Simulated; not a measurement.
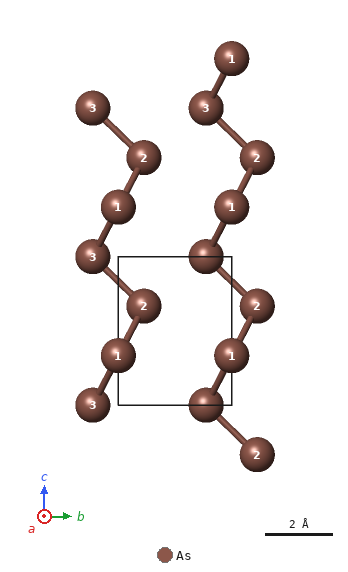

This is the input geometry for a relaxation of crystalline As (built on the trigonal selenium_152 type) (coarse preliminary run). Style: ball-and-stick. Shown: the cell of the calculation, repeated 1 × 1 × 2 with one cell outlined, along the a axis.

Case: trigonal selenium type (P3_121, No. 152).

Level of theory: DFT PBE, scalar-relativistic, plane waves, PAW.

The input:
```yaml
crystal:
  lattice:
    - [3.948395556, 0.0, 0.0]
    - [-1.9741977781, 3.4194108558, 0.0]
    - [0.0, 0.0, 4.4795869304]
  atoms:
    - { symbol: As, position: [0.2254, 0.0, 0.3333333333] }
    - { symbol: As, position: [0.0, 0.2254, 0.6666666667] }
    - { symbol: As, position: [0.7746, 0.7746, 0.0] }
basis:
  ecutwfc: 420
kpoints:
  mp_grid: { grid: [6, 6, 4] }
hamiltonian:
  xc: pbe
scf:
  occupations: { method: gaussian, width: 0.1 }
  lower_state_search: "off"
output:
  forces: true
  stress: true
  eigenvalues: true
relax:
  adjacent_minimum: "off"
  f_tol: 0.04
  max_steps: 70
  cell: { stress_tol: 0.4 }
```

Question: What does the optimiser find from here?

Answer: The energy falls by 882 meV per atom in 5 accepted moves (6 points after the start). The largest force component goes from 5.2 to 0.0063 eV/Å. Pressure: 27.24 GPa at the start and −0.18 GPa at the end. At 1 point the geometry stayed and the basis and grid were re-selected for the new cell (energy shift of 0.1 meV per atom at most each time). The largest moves relative to the cell, 0.42 Å, are those of As1, As2 and As3. As3 goes along [−1 −1 0]. The volume changes by +1.4 %, with a = b 3.948 → 3.875 Å (−1.9 %), c 4.480 → 4.715 Å (+5.3 %). Among the contacts that change: As1–As2 2.146 → 2.736 Å, As1–As2 (another image) 3.107 → 2.733 Å. Bond angles that change, for instance: As2–As1–As3 103.1° → 89.7°. The space group (tolerance 0.01 Å) goes from P3_121 (No. 152) to R-3m (No. 166). The run took roughly 23 core-seconds on a shared host.

The structure at the end:

```xyz
3
Lattice="3.8746 0.0000 0.0000 -1.9373 3.3555 0.0000 0.0000 0.0000 4.7155" Properties=species:S:1:pos:R:3 pbc="T T T"
As    1.2927    0.0000    1.5718
As   -0.6463    1.1195    3.1437
As    1.2910    2.2360    0.0000
```

The end point in the same view:

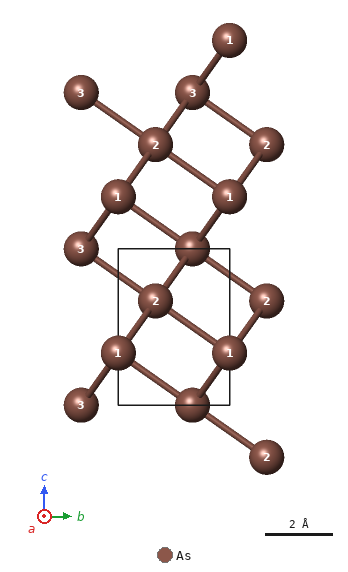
